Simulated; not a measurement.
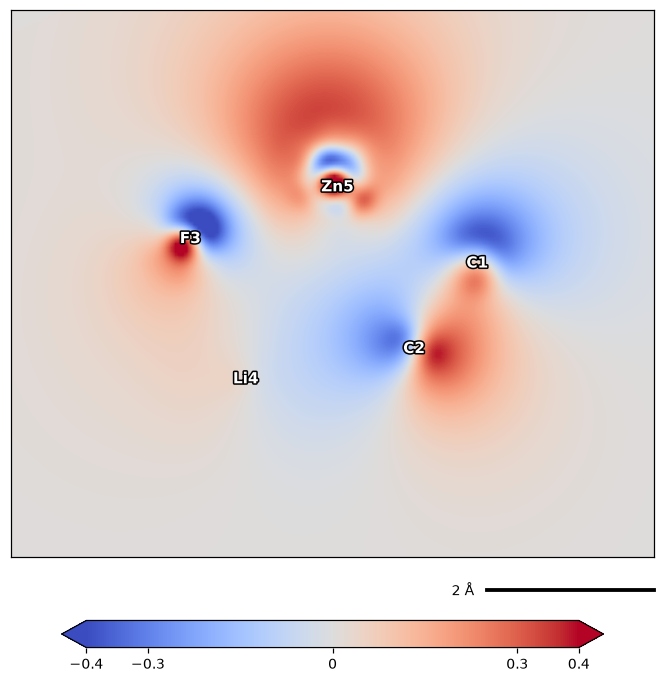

Figure 1: C₂FLiZn. The LUMO on the molecular plane (values in Å⁻³ᐟ²; the overall sign is arbitrary).

Geometry: B3LYP-D3(BJ)/def2-SVP.

The calculation used isolated molecule in a Gaussian basis; Kohn-Sham density functional theory, functional PBE0.

```xyz
5

C    -0.5211   -0.0950    2.0949
C     0.4382   -0.6615    1.4799
F     0.8609    1.2777   -0.7530
Li    1.5700   -0.2839   -0.1833
Zn   -0.3122    1.1875    0.7014
```

### Describe this orbital and give its energy.

By Hirshfeld shares it lies mainly on Zn5 (about 70 %), C1 (about 10 %) and C2 (about 10 %). Its energy is −2.64 eV.

Cost: the run behind this (5 atoms in its input) needed 18 s (wall time) on one thread of Intel Xeon at 2.5 GHz (Skylake/Cascade Lake). The host was shared with other jobs. The program was a development build.
